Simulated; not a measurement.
**C2H8OSi (SMILES CC[SiH2]O): density, localisation and related maps**

Input file:

```
crystal:
  periodic: [false, false, false]
  atoms:
    - {symbol: C, position_ang: [-0.760848, -0.056420, 1.837084]}
    - {symbol: C, position_ang: [-0.912013, -1.291655, 0.938915]}
    - {symbol: O, position_ang: [0.338440, -0.063180, -1.431831]}
    - {symbol: Si, position_ang: [0.379845, -1.403920, -0.427269]}
    - {symbol: H, position_ang: [-0.828614, 0.873487, 1.247808]}
    - {symbol: H, position_ang: [-1.543476, -0.008605, 2.611340]}
    - {symbol: H, position_ang: [0.213485, -0.048611, 2.354152]}
    - {symbol: H, position_ang: [-0.852626, -2.218329, 1.539133]}
    - {symbol: H, position_ang: [-1.909114, -1.301066, 0.463650]}
    - {symbol: H, position_ang: [0.106291, -2.573663, -1.304023]}
    - {symbol: H, position_ang: [1.735124, -1.543639, 0.197533]}
    - {symbol: H, position_ang: [0.702129, 0.757820, -1.082298]}
basis:
  gaussian: {orbitals: def2-TZVPD}
hamiltonian: {xc: pbe0}
output: {forces: true, orbitals: {seedname: orbitals}}
```

Command:

```sh
dft run input.yaml --threads 2 --pin off --max-ram 4350MiB --events-out events.jsonl --progress --plain --runs-dir runs
```

Geometry: B3LYP-D3(BJ)/def2-SVP.

These are results of an electronic-structure code, isolated molecule in a Gaussian basis; Kohn-Sham density functional theory, functional PBE0, not measurements.

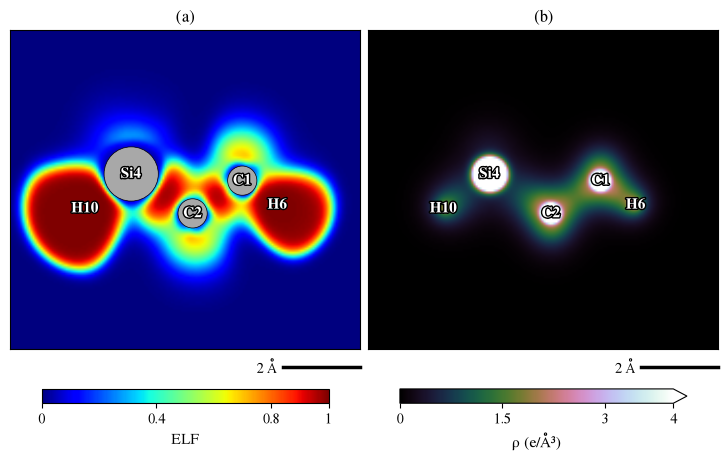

Figure 1. (a) ELF; (b) electron density on the plane of atoms C2, C1 and H6. Grey discs cover the atomic cores in the ELF map.

**What does the map show?**

- The plane passes through C, Si and H nuclei.
- C–C (1.53 Å): the density is about 1.6 e/Å³ at the midpoint; the ELF peaks at about 0.95 between the atoms: a covalent bond.
- C–Si (1.88 Å): ρ is about 0.97 e/Å³ halfway; the ELF peaks at about 0.95 between the atoms, as expected for localised, covalent bonding.
- C–H (1.10 Å): ρ at the midpoint is about 1.9 e/Å³; the ELF climbs to about 1 towards the hydrogen, as it does in any bond to H; a covalent bond by its length.
- Si–H (1.49 Å): ρ at the midpoint is about 0.81 e/Å³; the ELF climbs to about 1 towards the hydrogen.

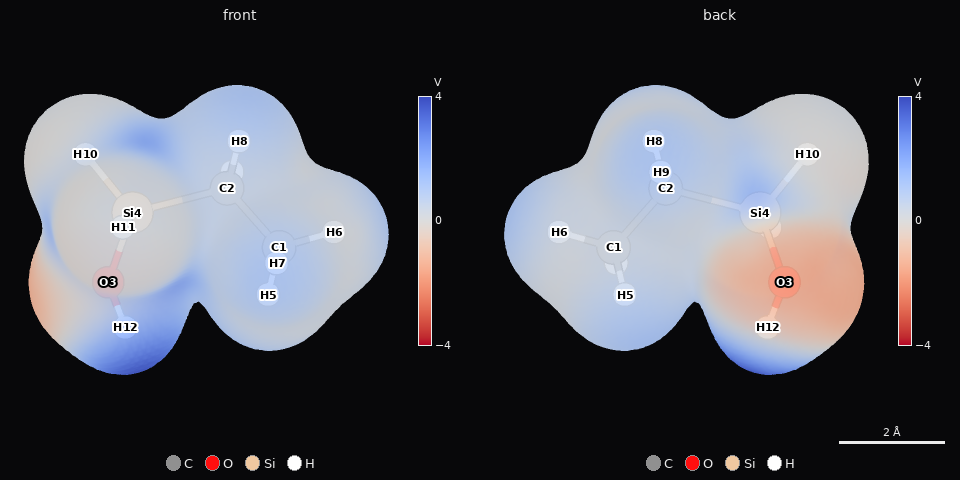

Figure 2. The electrostatic potential painted on the density surface at 0.004 e/bohr³, seen from the front and from behind; red is negative and blue positive.

**Where is the surface potential most negative and most positive?**

The most negative region (about −1.6 V, or −37 kcal/mol for a unit charge) lies over O3, the most positive (about +3.5 V, or +81 kcal/mol for a unit charge) over H12. O3 is a likely acceptor of a hydrogen bond.

**How polar is the molecule by this calculation?**

Its dipole moment is 1.63 D.

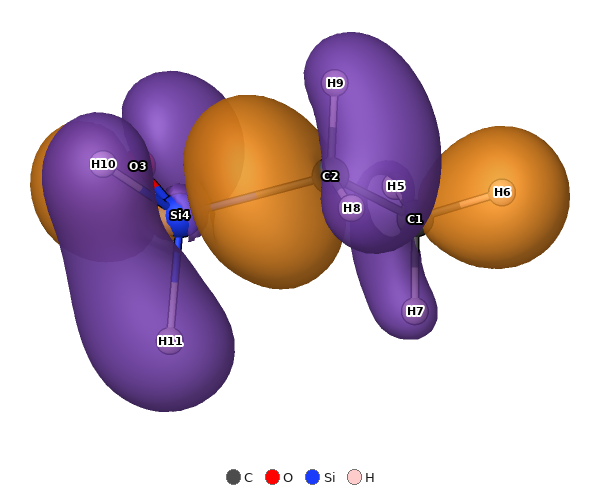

Figure 3. The HOMO at ±0.08 Å⁻³ᐟ² (orange and purple are the two phases), seen from one side.

**Where does this orbital lie, and at what energy?**

It lies mainly on C2 (about 30 %), O3 (about 20 %), Si4 (about 20 %), C1 (about 5 %) and H11 (about 5 %). Its energy is −8.08 eV.

Cost: the run behind this (12 atoms in its input) took 5.1 s of wall time on 2 threads of Intel Xeon Platinum 8488C (Sapphire Rapids). The host was shared, and the program was a development build.
